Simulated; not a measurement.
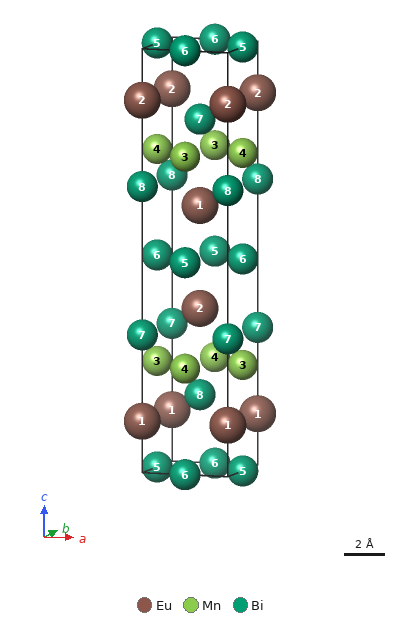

Fig. 1: The input geometry (spheres-only view of the cell 2 times as large as that of the calculation, set on its symmetry axes, seen slightly off an axis; atoms are numbered from 1 in the order of the input). An atom can appear more than once, as a periodic image.

## Single-point calculation of EuMnBi2 (part 1 of 2)

EuMnBi2 (I4/mmm, 8 atoms in the cell), computed with DFT, PBE, plane waves, PAW, Ueff = 6 eV on Eu f, spin-polarised.

Figures and captions count atoms from 1; the log counts them from 0 in places.

### Input
```yaml
crystal:
  lattice:
    - [-2.3128968343, 2.3128968343, 10.9209410681]
    - [2.3128968343, -2.3128968343, 10.9209410681]
    - [2.3128968343, 2.3128968343, -10.9209410681]
  atoms:
    - { symbol: Eu, position: [0.1214292492, 0.1214292492, 0.0], spin: 7.0 }
    - { symbol: Eu, position: [0.8785707508, 0.8785707508, 0.0], spin: 7.0 }
    - { symbol: Mn, position: [0.75, 0.25, 0.5], spin: -3.5 }
    - { symbol: Mn, position: [0.25, 0.75, 0.5], spin: -3.5 }
    - { symbol: Bi, position: [0.5, 0.0, 0.5] }
    - { symbol: Bi, position: [0.0, 0.5, 0.5] }
    - { symbol: Bi, position: [0.3249868666, 0.3249868666, 0.0] }
    - { symbol: Bi, position: [0.6750131334, 0.6750131334, 0.0] }
basis:
  ecutwfc: 300
  ecutrho_ratio: 4
kpoints:
  mp_grid: { grid: [4, 4, 4] }
hamiltonian:
  xc: pbe
  hubbard: { sites: [{ species: Eu, l: f, u_eff: 6.0 }] }
scf:
  occupations: { method: gaussian, width: 0.05 }
output:
  forces: true
  stress: true
  eigenvalues: true
  populations: true
  hubbard: { sites: [{ species: Eu, l: f }] }
magnetization:
  spin_polarized: true
```

Run on 4 threads of Intel Xeon @ 2.50GHz (Skylake/Cascade Lake), 189 GiB of memory available, shared host.

Command:
```bash
dft run input.yaml --threads 4 --pin off --max-ram 10240MiB --backend cpu --events-out ev --progress --plain --runs-dir out
```

### The program's output
```
Warning: basis.ecutwfc = 300 eV is below the records' recommended 420 eV, and the density's cutoff is lower with it unless basis.ecutrho_ratio is high enough to keep the records' density cutoff: compare with a run at a higher cutoff
Warning: basis.ecutrho_ratio = 4 (ecutrho = 1200 eV) is below the records' recommended 1680 eV
basis.fft_grid_basis auto: the FFT boxes are laid along the combinations [[1, 0, 1], [0, 1, 1], [0, 0, 1]] of the cell's own vectors, 4.626, 4.626 and 11.400 Å long. The dense box has 27×27×72 points. Along the cell's own vectors, as sized, it would have 72×72×72, 7.11 times as many. Of the 16 symmetry operations that the crystal satisfies within crystal.symmetry.tolerance (time reversal apart; of a slab, those that keep its plane) the dense box along the cell's own vectors carries 16, and the one as laid loses 12 of those. basis.fft_grid_basis: typed keeps the cell's own vectors: state it where this run's energies or levels are differenced outside the engine with another run's, or held beside a run that keeps those vectors.
Eu: projections on atomic orbitals take those of the free atom [Kr 4d10] 4f7 5s2 5p6 5d0 6s2, of charge +0.00 (hamiltonian.pseudopotentials.projection_atoms); the dataset's partial waves leave at most 1.0e-3 of an orbital's norm unspanned inside its sphere
Mn: projections on atomic orbitals take those of the free atom [Ne] 3s2 3p6 3d5 4s2, of charge +0.00 (hamiltonian.pseudopotentials.projection_atoms); the dataset's partial waves leave at most 9.0e-7 of an orbital's norm unspanned inside its sphere
Bi: projections on atomic orbitals take those of the free atom [Xe 4f14] 5d10 6s2 6p3, of charge +0.00 (hamiltonian.pseudopotentials.projection_atoms); the dataset's partial waves leave at most 4.7e-5 of an orbital's norm unspanned inside its sphere
Engine: dft, x86_64-unknown-linux-gnu
Pseudopotentials: kind: paw
Pseudopotential: Eu, paw, valence charge 17, recommended cutoff 420 eV (normal), Eu.paw
Pseudopotential: Mn, paw, valence charge 15, recommended cutoff 420 eV (normal), Mn.paw
Pseudopotential: Bi, paw, valence charge 15, recommended cutoff 420 eV (normal), Bi.paw
Functional definition: PBE
  parameter kappa = 0.804
  parameter beta = 0.06672455060314922
  exchange = pbe_x(kappa = kappa, mu = beta*pi^2/3)
  correlation = pbe_c(beta = beta)
Crystal: 8 atoms, lattice volume = 233.686 Å³
Basis set: ecut = 300 eV, 2779 PW (Γ), FFT grids on a1+a3, a2+a3, a3, exchange–correlation on 54×54×144 points (8 copies of the dense FFT grid, shifted against one another)
Bands: 87, of which v1, the nominal top of the filled ones, is band 62 counted from 1 (61 counted from 0)
Symmetry: 16 space group operations
Space group: I4/mmm (ITA 139), of the structure as read, at distance tolerance 6.2e-5 Å
Magnetic group: BNS 139.531 (UNI 1191), of the structure as read, at distance tolerance 6.2e-5 Å
k-points: 13 of 64
Non-local potential: Eu, projectors of the file, l = 0: 3, l = 1: 2, l = 2: 2, l = 3: 3
Non-local potential: Mn, projectors of the file, l = 0: 3, l = 1: 2, l = 2: 3, l = 3: 1
Non-local potential: Bi, projectors of the file, l = 0: 2, l = 1: 2, l = 2: 2, l = 3: 2
PAW form: soft (Blöchl's): semilocal exchange-correlation on the pseudo side does not see the compensation charge
PAW one-centre angular grid: Eu, 590 points (default); XC on 64 Gauss nodes
PAW one-centre angular grid: Mn, 590 points (default); XC on 64 Gauss nodes
PAW one-centre angular grid: Bi, 590 points (default); XC on 64 Gauss nodes
Initial density: superposition of atomic densities (chi_scale 0.1, normalization cell)
Starting moments: Σ|m| = 7 μB on 2 of 8 sites
Initial wavefunctions: pseudopotential atomic-orbital guess
Functional: x = pbe(κ = 0.804, μ = 0.2195149727645171), c = pbe(β = 0.06672455060314922)
SCF iter   1: F=—  HF=-74915.247820 eV  |F-HF|=—  |Δ(HF+E_count)|=         —  Δρ=7.13e-2 (↑7.13e-2 ↓3.57e-2)  dr2=5.40e1  dr2_m=1.68e0  M=8.412 μB ∫|m|=19.853 μB  β_m=0.30  ethr=3.10e-3  ⟨swp⟩=6.0  Hψ=8174  notcnv=0  defer=1
preconditioner: auto → Kerker (q_TF=auto, 2.455 Å⁻¹)  [metal: Δε(μ)=0.028 eV  Ē_g=16.075 eV  σ=0.050 eV  W_gap=0.28  n_scr=60 (ndim 8)  ℏωp=24.8 eV  f_vac=0.000  D(μ)=10.45/eV (n_scr^D=80)]
spin=Collinear: Kerker preconditioning applied to the charge; magnetization (m = ρ↑ − ρ↓) channel mixes plain (no charge-response kernel on spin).
SCF iter   2: F=—  HF=-74915.694127 eV  |F-HF|=—  |Δ(HF+E_count)|=   4.46e-1  Δρ=4.21e-2 (↑4.21e-2 ↓2.54e-2)  dr2=7.53e0  dr2_m=7.56e-1  M=6.299 μB ∫|m|=21.832 μB  β_m=0.28  ethr=3.10e-3  ⟨swp⟩=3.3  Hψ=5320  notcnv=0  defer=1
SCF iter   3: F=—  HF=-74915.838724 eV  |F-HF|=—  |Δ(HF+E_count)|=   1.45e-1  Δρ=2.42e-2 (↑2.42e-2 ↓1.46e-2)  dr2=2.07e0  dr2_m=5.28e-1  M=6.562 μB ∫|m|=21.705 μB  β_m=0.33  ethr=3.10e-3  ⟨swp⟩=2.9  Hψ=4146  notcnv=0  defer=2
SCF iter   4: F=—  HF=-74917.323496 eV  |F-HF|=—  |Δ(HF+E_count)|=    1.48e0  Δρ=1.38e-2 (↑1.38e-2 ↓8.21e-3)  dr2=9.15e-1  dr2_m=1.55e-1  M=6.401 μB ∫|m|=22.064 μB  β_m=0.53  ethr=1.67e-3  ⟨swp⟩=4.0  Hψ=5067  notcnv=0  defer=3
SCF iter   5: F=—  HF=-74917.769799 eV  |F-HF|=—  |Δ(HF+E_count)|=   4.46e-1  Δρ=3.36e-3 (↑3.36e-3 ↓2.03e-3)  dr2=6.82e-2  dr2_m=6.84e-3  M=6.113 μB ∫|m|=22.455 μB  β_m=0.69  ethr=7.38e-4  ⟨swp⟩=5.3  Hψ=6396  notcnv=0  defer=1
SCF iter   6: F=—  HF=-74917.809829 eV  |F-HF|=—  |Δ(HF+E_count)|=   4.00e-2  Δρ=1.47e-3 (↑1.32e-3 ↓1.47e-3)  dr2=5.72e-2  dr2_m=3.85e-4  M=6.145 μB ∫|m|=22.407 μB  β_m=0.66  ethr=5.50e-5  ⟨swp⟩=3.7  Hψ=3969  notcnv=0
SCF iter   7: F=—  HF=-74917.808379 eV  |F-HF|=—  |Δ(HF+E_count)|=   1.45e-3  Δρ=9.96e-4 (↑9.96e-4 ↓6.52e-4)  dr2=1.55e-2  dr2_m=1.73e-4  M=6.117 μB ∫|m|=22.427 μB  β_m=0.71  ethr=4.61e-5  ⟨swp⟩=3.8  Hψ=3383  notcnv=0
SCF iter   8: F=—  HF=-74917.810834 eV  |F-HF|=—  |Δ(HF+E_count)|=   2.46e-3  Δρ=5.06e-4 (↑5.06e-4 ↓3.49e-4)  dr2=2.74e-3  dr2_m=5.80e-5  M=6.108 μB ∫|m|=22.426 μB  β_m=0.82  ethr=1.25e-5  ⟨swp⟩=1.5  Hψ=2686  notcnv=0
SCF iter   9: F=—  HF=-74917.811534 eV  |F-HF|=—  |Δ(HF+E_count)|=   6.99e-4  Δρ=3.40e-4 (↑3.40e-4 ↓9.39e-5)  dr2=4.13e-4  dr2_m=7.35e-5  M=6.097 μB ∫|m|=22.420 μB  β_m=0.91  ethr=2.21e-6  ⟨swp⟩=2.6  Hψ=3643  notcnv=0
SCF iter  10: F=—  HF=-74917.811597 eV  |F-HF|=—  |Δ(HF+E_count)|=   6.35e-5  Δρ=6.49e-5 (↑6.49e-5 ↓4.11e-5)  dr2=2.77e-5  dr2_m=2.82e-6  M=6.092 μB ∫|m|=22.422 μB  β_m=0.95  ethr=3.33e-7  ⟨swp⟩=2.2  Hψ=3947  notcnv=0
Initial density: handed on by an earlier stage of this run
Starting moments: Σ|m| = 7 μB on 2 of 8 sites; this step starts from the density that it was given
iter 1 solved again at ethr=2.23e-8 eV; its pass at ethr=8.06e-7 eV (dr2=2.77e-5 eV) is discarded
```

Cost: the run behind this (8 atoms in its input) took 37 s of wall time on 4 threads of Intel Xeon at 2.5 GHz (Skylake/Cascade Lake). The machine was shared, and the program was a development build.
